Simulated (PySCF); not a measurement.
## NMR shielding calculation of CH₆BrClSi₂

CH₆BrClSi₂, computed with GIAO PBE0/pcSseg-1 NMR shielding, non-relativistic, gas phase (PySCF 2.14.0).

The geometry comes from this level: GFN2-xTB. Figures and captions count atoms from 1; the log counts them from 0 in places.

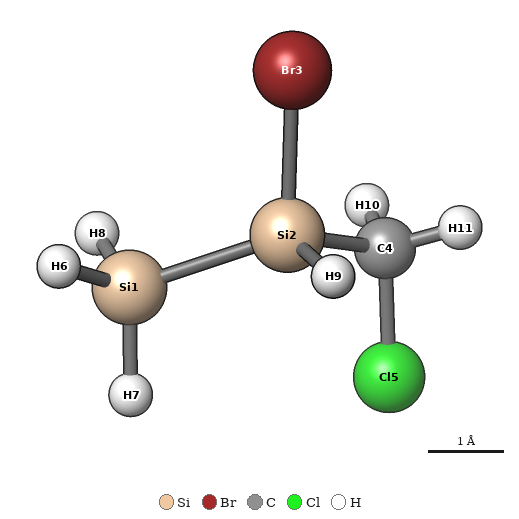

Fig. 1: The structure (ball-and-stick view, seen at a tilt; atoms are numbered from 1 in the order of the input). Bond lengths as drawn: Br–Si 2.25 Å, C–Cl 1.79 Å, C–H 1.09 Å, C–Si 1.91 Å, H–Si 1.46 Å and Si–Si 2.32 Å.

Input file
```
{"job": {"kind": "nmr", "xc": "PBE0", "basis": "pcSseg-1"}, "charge": 0, "multiplicity": 1}
Si    -1.808192    -0.497611    -0.100942
Si     0.094681     0.785016     0.248272
Br     0.266947     2.475316    -1.220879
C      1.711101    -0.187810    -0.061657
Cl     1.718183    -1.598048     1.040719
H     -2.982964     0.362406     0.045935
H     -1.866903    -1.575747     0.883109
H     -1.810520    -1.061013    -1.453016
H      0.282229     1.488691     1.517632
H      1.790000    -0.575563    -1.076264
H      2.610862     0.387035     0.151127
```

The first line tells a small driver script what to run in PySCF; the rest is the geometry in Å.

Command:
```bash
OMP_NUM_THREADS=1 python <driver script> task.json out
```

Log
```
coarse grid: 46488 points
cycle   1  E = -3654.0096596520  dE = -1.036e+00  |g| = 7.058e-01  |ddm| = 3.090e+00
cycle   2  E = -3654.0175714305  dE = -7.912e-03  |g| = 3.579e-01  |ddm| = 6.463e-01
cycle   3  E = -3654.0320711153  dE = -1.450e-02  |g| = 1.090e-01  |ddm| = 4.500e-01
cycle   4  E = -3654.0351604611  dE = -3.089e-03  |g| = 3.491e-02  |ddm| = 1.608e-01
cycle   5  E = -3654.0354118378  dE = -2.514e-04  |g| = 6.145e-03  |ddm| = 3.646e-02
cycle   6  E = -3654.0354215307  dE = -9.693e-06  |g| = 1.331e-03  |ddm| = 7.129e-03
final grid: 92112 points
cycle   7  E = -3654.0354000089  dE =  2.046e-07  |g| = 1.648e-03  |ddm| = 3.067e-03
cycle   8  E = -3654.0353995033  dE =  5.055e-07  |g| = 2.172e-03  |ddm| = 3.484e-03
cycle   9  E = -3654.0354006854  dE = -1.182e-06  |g| = 1.374e-04  |ddm| = 1.963e-03
cycle  10  E = -3654.0354006905  dE = -5.090e-09  |g| = 1.161e-05  |ddm| = 1.583e-04
cycle  11  E = -3654.0354006906  dE = -4.275e-11  |g| = 3.673e-06  |ddm| = 2.141e-05
```

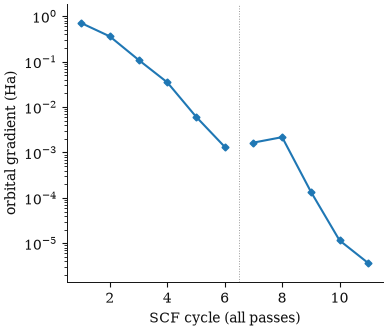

Fig. 2: Convergence of the self-consistent field: orbital gradient against the SCF cycle. The dotted line marks the change from a coarse to the final integration grid. The first 6 cycles use a coarse grid, the final grid takes over at cycle 7, and the field converges after 11 cycles in all.

```
converged SCF energy = -3654.0354006906

GIAO shielding tensors (ppm)
atom      isotropic    diamagn.    paramagn.     s11        s22        s33       span
  0 Si     459.981     879.116    -419.135    449.365    460.435    470.143     20.778
  1 Si     361.299     877.158    -515.860    314.100    379.656    390.140     76.040
  2 Br    2715.550    3124.973    -409.423   2503.416   2801.573   2841.662    338.246
  3 C      150.821     253.054    -102.233    125.440    136.064    190.957     65.518
  4 Cl     927.862    1146.698    -218.836    829.305    863.877   1090.403    261.097
  5 H       28.162      28.048       0.115     24.501     26.139     33.847      9.346
  6 H       27.887      28.152      -0.266     23.592     26.725     33.343      9.751
  7 H       28.121      28.443      -0.322     24.980     26.159     33.224      8.244
  8 H       26.161      27.871      -1.710     21.735     25.286     31.462      9.727
  9 H       28.497      30.434      -1.937     22.829     28.958     33.703     10.874
 10 H       28.166      29.188      -1.022     21.638     28.925     33.935     12.297
```

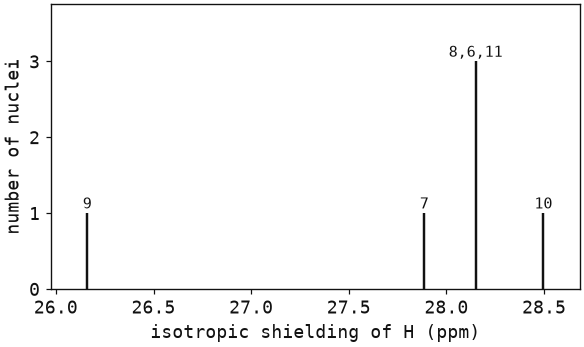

Fig. 3: Isotropic shieldings of the hydrogen nuclei in this fixed geometry, labelled by atom number; shielding grows to the right, so chemical shift grows to the left. The least shielded is H9 (26.2 ppm), the most shielded H10 (28.5 ppm).

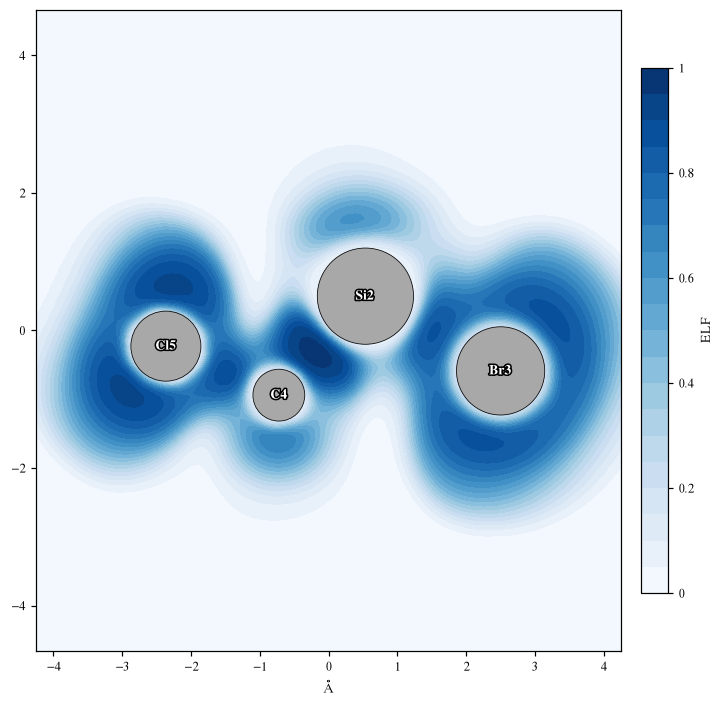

Fig. 4: Electron localisation function on the plane of atoms Si2, C4 and Cl5. Grey discs, where drawn, cover atomic cores. Atoms in the plane: Si, Br, C and Cl. C–Si (1.91 Å): the ELF peaks at about 0.95 between the atoms, which marks a covalent bond.

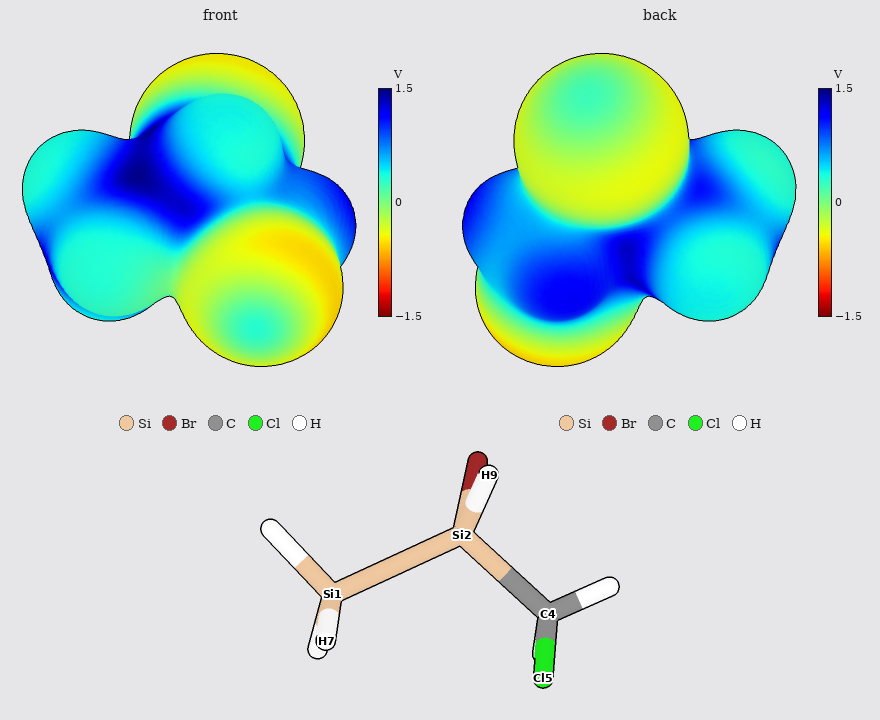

Fig. 5: The electrostatic potential painted on the density surface at 0.002 e/bohr³, seen at a tilt and from behind; the colour scale runs from red (negative) to blue (positive). The bare structure is drawn below in the same view. Its dipole moment is 0.58 D.

Results in brief

| quantity | value |
| --- | --- |
| outcome | converged |
| total energy | −3654.035401 hartree |
| HOMO | −8.09 eV |
| LUMO | −0.78 eV |
| dipole moment | 0.58 D |
| isotropic shielding, Si | 361.3 to 460.0 ppm |
| isotropic shielding, Br | 2715.6 ppm |
| isotropic shielding, C | 150.8 ppm |
| isotropic shielding, Cl | 927.9 ppm |
| isotropic shielding, H | 26.2 to 28.5 ppm |
| hardware | 1 CPU thread, shared host |
| wall time | 24 s |
| peak memory | 0.73 GiB |

Remarks

Spin–orbit coupling is left out, which matters for the heavy atoms.

Hardware: one thread of Arm Neoverse V1. The machine was shared with other jobs.
